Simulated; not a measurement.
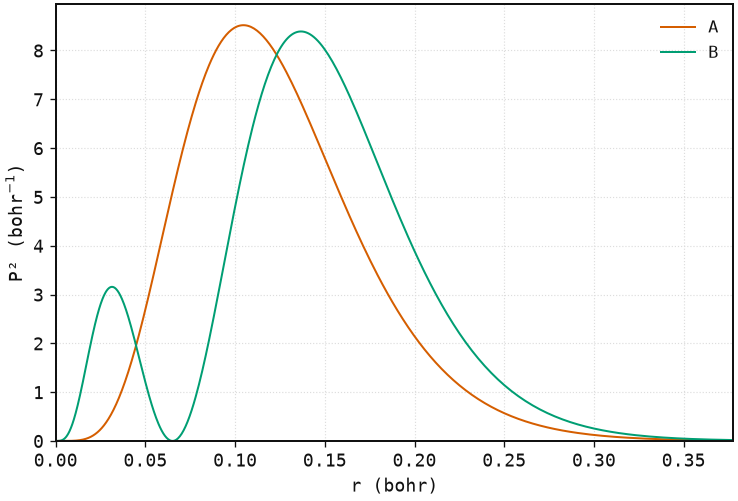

The Pu⁷⁰⁺ ion; electrons: [Ne] 3s1 3p6 3d7 (3d3/2: 4, 3d5/2: 3). Method: Dirac Kohn-Sham, PBE, spin-unpolarised, spherical densities, point nucleus; computed with the in-house radial solver.

The plot shows the radial probability densities P² (large components) of 3p3/2 and 3d3/2.

Q: Which curve belongs to which orbital?

Answer: A is 3d3/2; B is 3p3/2. 3d3/2: outer maximum at 0.104 bohr, ⟨r⟩ = 0.124 bohr, 0 nodes, eigenvalue −8668 eV; 3p3/2: outer maximum at 0.137 bohr, ⟨r⟩ = 0.145 bohr, 1 node, eigenvalue −9123 eV.

Time and hardware: the run behind this took 0.05 s (wall time) on one thread (processor not recorded).
